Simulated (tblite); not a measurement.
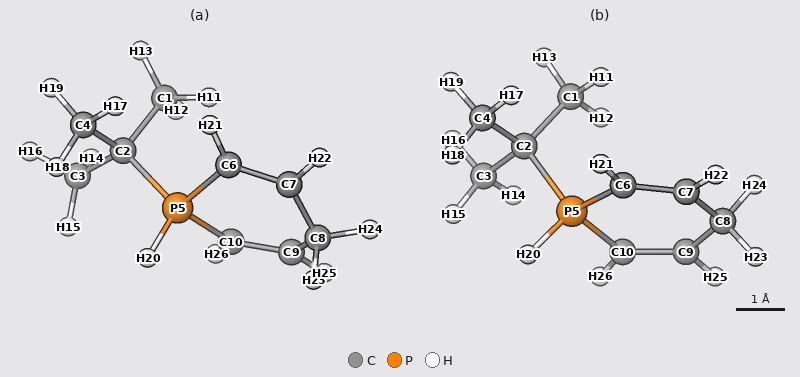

The structure of C₉H₁₆P (charge +1) before (left) and after (right) a relaxation, at one scale.

The picture is a ball-and-stick view, seen from a free direction.

These are results of GFN2-xTB geometry optimisation, gas phase (tblite 0.8.0), not measurements. 

### Describe what moved and what it gained.

Over 137 geometry steps the energy falls by 79.6 kJ/mol. H24 moves most after the best rigid fit: 1.20 Å. Largest moves by element: H 1.20 Å, C 0.52 Å, P 0.17 Å. Some distances before and after: C2–C3 1.470 → 1.527 Å, C2–P5 1.800 → 1.854 Å, C3–H14 1.130 → 1.089 Å, C1–H12 1.121 → 1.090 Å. Bond angles that change, for instance: C3–C2–P5 116.0° → 107.2°, C2–P5–H20 113.7° → 105.9°, C2–P5–C6 107.0° → 113.8°. Among other motions, torsion angles change about C2–C3 by about 40°, C1–C2 by about 25°.

Run time: the GFN2-xTB geometry optimisation behind this (26 atoms in its input) took 1.6 s on one thread of Arm Neoverse V1, with a peak memory of 0.17 GiB. The host was shared, so the time is rough.
